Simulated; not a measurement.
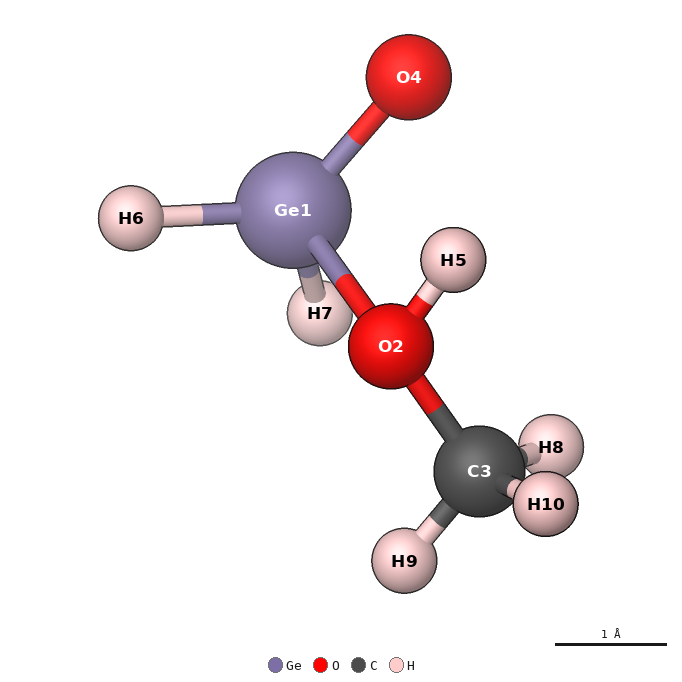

Orthographic view. Atoms fade into the background with distance from the viewer. The computed structure is the end point of a PBE0-D4/def2-TZVP optimisation.

Give the geometry as a Z-matrix, atoms in numerical order, with these reference atoms: 2 to 1; 3 to 2, 1; 4 to 1, 2, 3; 5 to 2, 3, 1; 6 to 1, 4, 5; 7 to 1, 6, 2; 8 to 3, 2, 5; 9 to 3, 8, 2; 10 to 3, 9, 8.

```
Ge 
O    1   2.119
C    2   1.430   1   121.9
O    1   1.657   2    88.5   3  -110.7
H    2   0.982   3   110.6   1   -96.4
H    1   1.543   4   123.8   5   100.0
H    1   1.550   6   110.9   2   101.8
H    3   1.092   2   111.0   5   -55.9
H    3   1.088   8   109.7   2   118.3
H    3   1.090   9   109.3   8  -120.8
```

The PBE0-D4/def2-TZVP run behind this (10 atoms in its input) needed 68 s (wall time) on 4 threads of Intel Xeon at 2.5 GHz. The host was shared with other jobs. The program was a development build.
